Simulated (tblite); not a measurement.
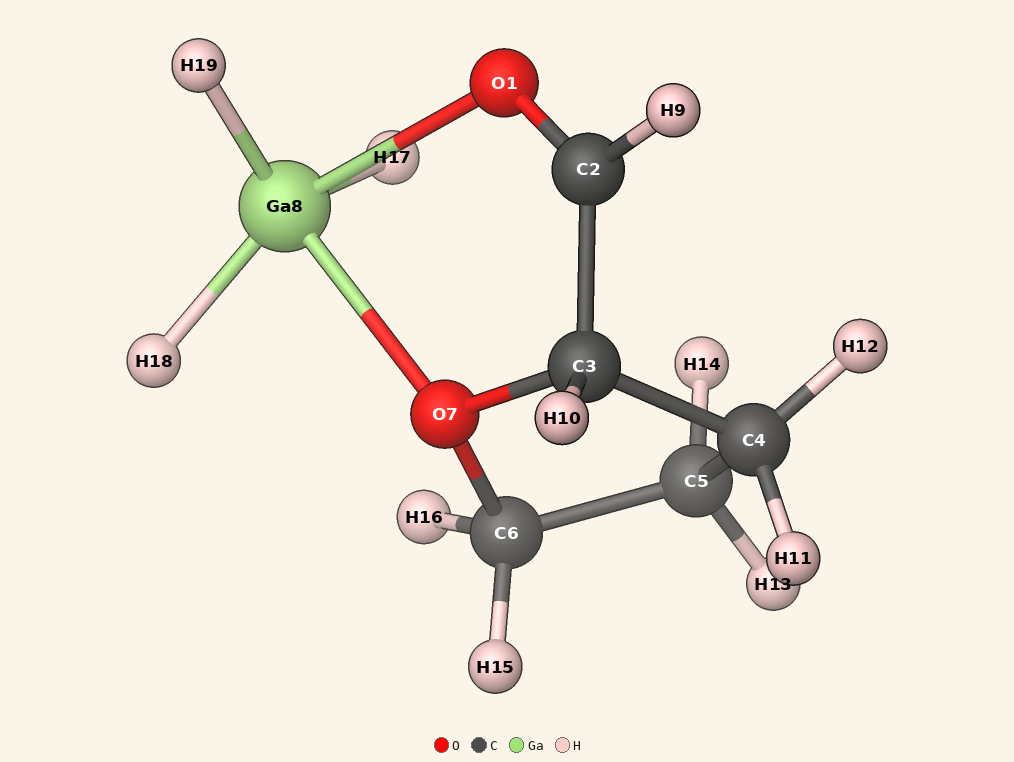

Atoms fade into the background with distance from the viewer. The computed structure is the end point of a GFN2-xTB optimisation. A GFN2-xTB frequency run at this geometry shows a minimum.

> How is the 5-membered ring C3–C4–C5–C6–O7 puckered?

It is between envelope and twist. The Cremer–Pople amplitude Q is 0.38 Å.

> Give the torsion angles round the ring, beginning with the bond from its second to its third atom.

−33°, 39°, −31°, 9°, 16°.

Timing: the GFN2-xTB harmonic vibrations run behind this (19 atoms in its input) took 1.1 s of wall time on one thread of Arm Neoverse N1, with a peak memory of 0.18 GiB. The host was shared with other jobs.
